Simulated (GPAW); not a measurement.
# Bands of SnS along high-symmetry lines

A single layer of SnS with a hexagonal cell, 1.5 Å from its lowest to its highest nuclei, with a = 3.616 Å in the plane. The bands below were taken from an LDA calculation by GPAW (a plane-wave cutoff of 450 eV). Dots are the computed points. Zero is the top of the valence band.

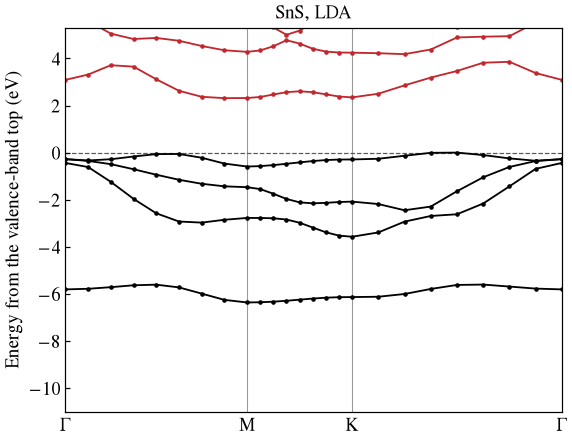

**Where on the path does the valence band peak?** Between Γ and K (about 50 % of the way from Γ).

**Where is the bottom of the conduction band?** Between M and Γ (about 12 % of the way from M).

**Is the gap on this path direct, and how large is it?** Indirect, 2.31 eV; the smallest vertical gap is 2.59 eV.

Gaps from LDA tend to fall short of measured ones, often by a third or more. Spin–orbit coupling is left out.

Wall times in the study that this comes from, which may hold more runs than are used here (GPAW, LDA, SnS, 2 atoms, cutoff 450 eV), all on 4 MPI ranks of Arm Neoverse V1, shared host:

| run | k-mesh | wall time |
| --- | --- | --- |
| SCF | 12×12×1 | 7.1 s |
| bands | – | 8.5 s |

Each time is that of one step. Some steps read the files of earlier runs, which need not all be listed here.
